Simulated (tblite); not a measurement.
# Run report: C$_{6}$H$_{10}$GeS$_{2}$, geometry relaxation (part 2 of 2)

Continued. System: C$_{6}$H$_{10}$GeS$_{2}$. Method: GFN2-xTB geometry optimisation, gas phase (tblite 0.8.0). It belongs to a series of runs on one base structure; here: H on C replaced by C(S)CH3.

Geometry of the input (Å):
```
C  -2.9789  -0.6013  -0.5529
C  -2.3370  0.6977  -0.2381
S  -2.7250  1.8583  -0.9768
C  -1.2996  0.8879  0.7949
S  -0.7105  2.6110  0.8185
C  -0.1167  0.0629  0.5390
C  0.8827  -0.6010  0.3036
C  2.1042  -1.3959  0.0463
Ge 3.7128  -0.3849  0.4153
H  -3.6801  -0.9205  0.2730
H  -2.2734  -1.4186  -0.7692
H  -3.6363  -0.5032  -1.4588
H  -1.7651  0.6353  1.7898
H  -1.8399  3.4359  0.6698
H  2.1144  -2.3055  0.6746
H  2.0645  -1.7510  -0.9932
H  4.7760  -1.3897  0.9172
H  3.4896  0.6559  1.5608
H  4.2087  0.4361  -0.7911
```

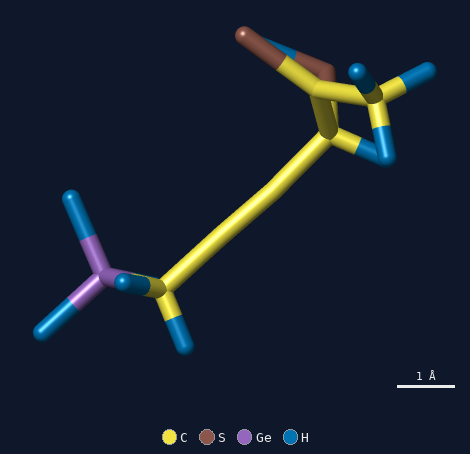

Fig. 1: The geometry at step 178 of the log (stick view, seen at a tilt).

Trajectory as extended XYZ, continued
```
19
Properties=species:S:1:pos:R:3:forces:R:3 step=111 energy=-714.61877
C    -3.0789   -0.5713   -0.4660    0.0230   0.0040  -0.0080
C    -2.2882    0.6877   -0.3670    0.0280  -0.0020  -0.0190
S    -2.2568    1.7872   -1.5583   -0.0460  -0.0480  -0.0030
C    -1.4243    0.7971    0.8629    0.0290  -0.0320   0.0190
S    -0.9565    2.5208    1.3119   -0.0050  -0.0100   0.0750
C    -0.2351    0.0035    0.6221   -0.0750   0.0280   0.0040
C     0.7643   -0.6060    0.3548    0.1240  -0.0090   0.0300
C     1.9890   -1.3247    0.1185   -0.0020  -0.0070  -0.0230
Ge    3.6020   -0.2034    0.4219    0.0030   0.0180   0.0170
H    -3.7222   -0.7059    0.4051    0.0320   0.0500  -0.0160
H    -2.3904   -1.4188   -0.4986   -0.0370  -0.0050   0.0100
H    -3.6863   -0.5712   -1.3669    0.0020   0.0020  -0.0100
H    -1.9521    0.4226    1.7456   -0.0120  -0.0180   0.0010
H    -0.5293    2.8369    0.0953    0.0160   0.0370  -0.0580
H     2.0367   -2.1993    0.7732   -0.0150   0.0090   0.0170
H     2.0115   -1.6826   -0.9137   -0.0390  -0.0030  -0.0400
H     4.8133   -1.0203    0.0950    0.0030   0.0050   0.0220
H     3.6890    0.2519    1.8403   -0.0020  -0.0180  -0.0010
H     3.6044    1.0049   -0.4531   -0.0280  -0.0010  -0.0180
19
Properties=species:S:1:pos:R:3:forces:R:3 step=134 energy=-714.63145
C    -3.2094   -0.4736   -0.4412   -0.0240  -0.0060  -0.0110
C    -2.2083    0.6253   -0.4126    0.0020   0.0080  -0.0020
S    -1.9583    1.5974   -1.6871   -0.0070  -0.0070   0.0110
C    -1.3819    0.7017    0.8448    0.0120  -0.0210   0.0100
S    -0.9456    2.4247    1.3435   -0.0020   0.0020   0.0120
C    -0.1834   -0.0773    0.6110    0.0030   0.0110   0.0080
C     0.8327   -0.6706    0.3696   -0.0070   0.0020  -0.0050
C     2.0699   -1.3578    0.1098   -0.0180  -0.0060  -0.0190
Ge    3.6103   -0.1490    0.4333    0.0330   0.0250  -0.0200
H    -3.9068   -0.3732    0.3911   -0.0050   0.0140   0.0060
H    -2.7031   -1.4335   -0.3293    0.0070  -0.0190   0.0130
H    -3.7625   -0.4683   -1.3765    0.0090   0.0000  -0.0190
H    -1.9313    0.3003    1.7019   -0.0040  -0.0010   0.0000
H    -0.6061    2.8035    0.1129    0.0150   0.0020  -0.0100
H     2.1506   -2.2420    0.7464   -0.0140   0.0000   0.0200
H     2.0850   -1.6901   -0.9310   -0.0010  -0.0100  -0.0250
H     4.8889   -0.8395    0.0700   -0.0150  -0.0050   0.0130
H     3.6684    0.2508    1.8688    0.0070   0.0110   0.0040
H     3.4810    1.0803   -0.4025    0.0080   0.0010   0.0140
19
Properties=species:S:1:pos:R:3:forces:R:3 step=156 energy=-714.63662
C    -3.3279   -0.4053   -0.4286    0.0010  -0.0110   0.0050
C    -2.1890    0.5509   -0.4359   -0.0090  -0.0110   0.0000
S    -1.7950    1.4148   -1.7514   -0.0030  -0.0020  -0.0060
C    -1.3836    0.6133    0.8362   -0.0140   0.0060  -0.0050
S    -0.9962    2.3481    1.3491   -0.0090   0.0060   0.0220
C    -0.1617   -0.1291    0.6220   -0.0040  -0.0100  -0.0080
C     0.8698   -0.6864    0.3614   -0.0080   0.0040   0.0000
C     2.1240   -1.3373    0.0937    0.0090   0.0060   0.0000
Ge    3.6377   -0.0963    0.4320    0.0040  -0.0040  -0.0040
H    -4.0771   -0.0787    0.2956    0.0070   0.0040  -0.0120
H    -2.9860   -1.3953   -0.1205   -0.0020   0.0190  -0.0090
H    -3.7853   -0.4682   -1.4131    0.0040   0.0050   0.0180
H    -1.9461    0.2026    1.6796    0.0070  -0.0100   0.0060
H    -0.4692    2.6902    0.1763    0.0060   0.0050  -0.0140
H     2.2254   -2.2226    0.7264    0.0020  -0.0070  -0.0140
H     2.1484   -1.6581   -0.9512   -0.0070  -0.0130   0.0080
H     4.9225   -0.7475    0.0244    0.0020   0.0010   0.0110
H     3.7128    0.2541    1.8804    0.0060   0.0100  -0.0030
H     3.4667    1.1601   -0.3536    0.0070   0.0020   0.0030
19
Properties=species:S:1:pos:R:3:forces:R:3 step=178 energy=-714.63859
C    -3.4267   -0.3318   -0.4147    0.0100   0.0090  -0.0390
C    -2.1923    0.4942   -0.4468    0.0070   0.0270  -0.0250
S    -1.7255    1.2929   -1.7804    0.0150  -0.0060  -0.0220
C    -1.3817    0.5236    0.8223   -0.0110   0.0120  -0.0140
S    -1.0555    2.2627    1.3782   -0.0150   0.0020  -0.0060
C    -0.1331   -0.1680    0.6015   -0.0400   0.0030   0.0050
C     0.9196   -0.6838    0.3430    0.0400  -0.0500  -0.0040
C     2.1838   -1.3164    0.0760    0.0240   0.0140   0.0040
Ge    3.6918   -0.0741    0.4373   -0.0350   0.0130   0.0000
H    -4.1631    0.1494    0.2285   -0.0460   0.0230   0.0620
H    -3.2165   -1.3151    0.0002    0.0160  -0.0820   0.0500
H    -3.8501   -0.4422   -1.4090    0.0040   0.0370  -0.0360
H    -1.9350    0.0747    1.6520    0.0140   0.0050   0.0160
H    -0.4921    2.6336    0.2298   -0.0020   0.0030   0.0180
H     2.2878   -2.2124    0.6945   -0.0050   0.0170  -0.0260
H     2.2186   -1.6177   -0.9746   -0.0040  -0.0270   0.0130
H     4.9893   -0.7536    0.1351    0.0140  -0.0040  -0.0120
H     3.7001    0.3495    1.8678   -0.0040   0.0090   0.0050
H     3.5710    1.1436   -0.4176    0.0190  -0.0040   0.0120
19
Properties=species:S:1:pos:R:3:forces:R:3 step=200 energy=-714.66269
C    -3.6603   -0.0441   -0.3424   -0.0260  -0.0080  -0.0630
C    -2.2313    0.3279   -0.5163   -0.0320  -0.1270  -0.0500
S    -1.6188    0.7924   -1.9491   -0.0050   0.0050   0.0180
C    -1.3803    0.2339    0.7118   -0.0030   0.0470   0.0020
S    -1.3477    1.9500    1.4347    0.0260   0.1020   0.0370
C    -0.0494   -0.2544    0.4680   -0.0120  -0.0400   0.0670
C     1.0580   -0.6714    0.2671   -0.0040  -0.0120  -0.0300
C     2.3594   -1.2415    0.0464   -0.0230  -0.0470  -0.0140
Ge    3.8488    0.0010    0.4520   -0.0840   0.0020   0.1160
H    -4.1243    0.5468    0.4489    0.0380   0.0300  -0.0330
H    -3.7268   -1.0921   -0.0463   -0.0030  -0.0280   0.0170
H    -4.2040    0.0900   -1.2739   -0.0310   0.0590   0.0260
H    -1.8762   -0.3520    1.4925    0.0340  -0.0200  -0.0110
H    -0.6951    2.4978    0.4109   -0.0080  -0.0060   0.0180
H     2.4632   -2.1244    0.6831    0.0190  -0.0170   0.0360
H     2.4349   -1.5763   -0.9900    0.0090   0.0120  -0.0660
H     5.1018   -0.7965    0.5710    0.1030  -0.0210  -0.0200
H     3.6036    0.6864    1.7543    0.0150   0.0220   0.0070
H     4.0347    1.0359   -0.5999   -0.0140   0.0490  -0.0580
19
Properties=species:S:1:pos:R:3:forces:R:3 step=223 energy=-714.70271
C    -3.6627    0.1789   -0.3382    0.0150  -0.0200  -0.0110
C    -2.1877    0.1340   -0.5236   -0.0010  -0.0160   0.0040
S    -1.4909    0.1793   -1.9917   -0.0230   0.0160  -0.0060
C    -1.3682    0.0669    0.7284    0.0050  -0.0290   0.0040
S    -1.2956    1.8144    1.3906    0.0170   0.0220  -0.0160
C    -0.0402   -0.4492    0.5323   -0.0030   0.0030  -0.0050
C     1.0725   -0.8299    0.2899   -0.0110   0.0080   0.0080
C     2.4098   -1.2898    0.0313    0.0220   0.0050  -0.0010
Ge    3.7369    0.1192    0.4733    0.0000   0.0080   0.0020
H    -3.9289    0.8888    0.4444   -0.0110   0.0070   0.0020
H    -4.0165   -0.8069   -0.0273    0.0000   0.0160   0.0030
H    -4.1568    0.4478   -1.2677   -0.0050   0.0090   0.0050
H    -1.8955   -0.4736    1.5217    0.0050   0.0070  -0.0170
H    -0.5679    2.3015    0.3867   -0.0130  -0.0200   0.0150
H     2.6150   -2.1841    0.6248   -0.0010  -0.0090   0.0090
H     2.4996   -1.5552   -1.0252    0.0060  -0.0070   0.0020
H     5.1270   -0.4175    0.3353   -0.0020  -0.0040  -0.0090
H     3.5492    0.5920    1.8776    0.0050   0.0070  -0.0080
H     3.5912    1.2926   -0.4398   -0.0050  -0.0040   0.0180
19
Properties=species:S:1:pos:R:3:forces:R:3 step=245 energy=-714.70547
C    -3.6735    0.2023   -0.3305    0.0040  -0.0010  -0.0040
C    -2.2024    0.1320   -0.5398   -0.0010  -0.0010   0.0010
S    -1.5295    0.1913   -2.0183   -0.0010   0.0030  -0.0030
C    -1.3668    0.0386    0.6991   -0.0010   0.0000   0.0010
S    -1.2656    1.7800    1.3787   -0.0040   0.0010   0.0050
C    -0.0425   -0.4820    0.4930    0.0070  -0.0030   0.0010
C     1.0801   -0.8524    0.2823   -0.0030  -0.0020   0.0020
C     2.4274   -1.3005    0.0531    0.0000  -0.0020   0.0000
Ge    3.7272    0.1377    0.4813    0.0020   0.0020   0.0010
H    -3.9149    0.9331    0.4416   -0.0010   0.0020   0.0000
H    -4.0392   -0.7689    0.0084   -0.0020  -0.0020   0.0000
H    -4.1798    0.4635   -1.2557    0.0020   0.0020   0.0040
H    -1.8906   -0.5050    1.4917   -0.0040   0.0000   0.0000
H    -0.5291    2.2592    0.3794    0.0010   0.0010  -0.0060
H     2.6347   -2.1788    0.6701    0.0010   0.0040   0.0010
H     2.5387   -1.5889   -0.9952    0.0000  -0.0010  -0.0020
H     5.1241   -0.3496    0.2567   -0.0010   0.0010  -0.0030
H     3.5962    0.5625    1.9070   -0.0010   0.0010   0.0000
H     3.4956    1.3352   -0.3803    0.0020  -0.0030   0.0020
```

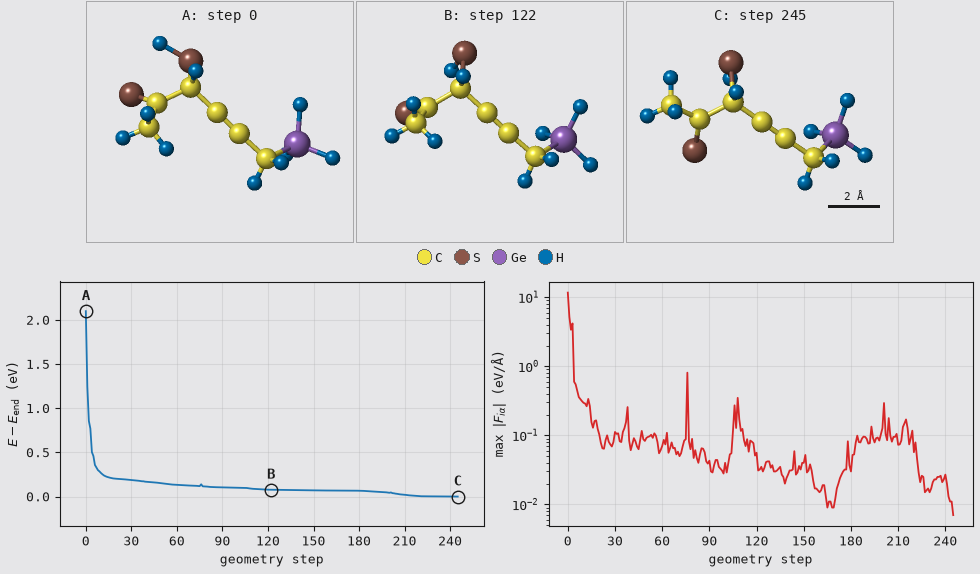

Fig. 2: Frames of the relaxation (ball-and-stick view, seen at a tilt) above the curves, on which the letters mark them (steps are counted from 0).

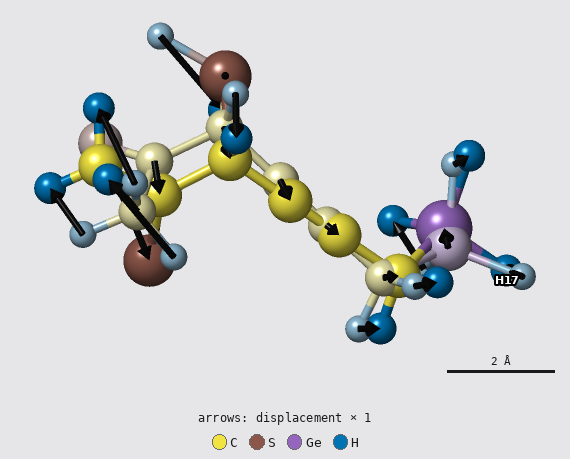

Fig. 3: Start (faint) and end (solid) with the displacements as black arrows, at true length (ball-and-stick view, seen at a tilt). The two geometries are laid on each other by the best rigid fit. The largest move after the best rigid fit is that of S3, 2.40 Å. Largest moves by element: S 2.40 Å, H 2.09 Å, C 1.11 Å, Ge 0.46 Å. Among the contacts that change: C2–S3 1.429 → 1.626 Å, S5–H14 1.406 → 1.331 Å, Ge9–H18 1.564 → 1.493 Å, C4–S5 1.821 → 1.872 Å. Among the angles that change: C4–S5–H14 107.1° → 95.3°, C1–C2–C4 124.4° → 116.0°, S5–C4–H13 109.5° → 103.0°. After 245 geometry steps the energy has fallen by 2.100 eV. Largest force component: 12 eV/Å at the start, 0.007 eV/Å at the end. (Atoms are counted from 1 in the order of the input.)

The GFN2-xTB geometry optimisation behind this (19 atoms in its input) needed 2.6 s (wall time) on one thread of Arm Neoverse V1, with a peak memory of 0.18 GiB. The host was shared with other jobs, which can slow a run.
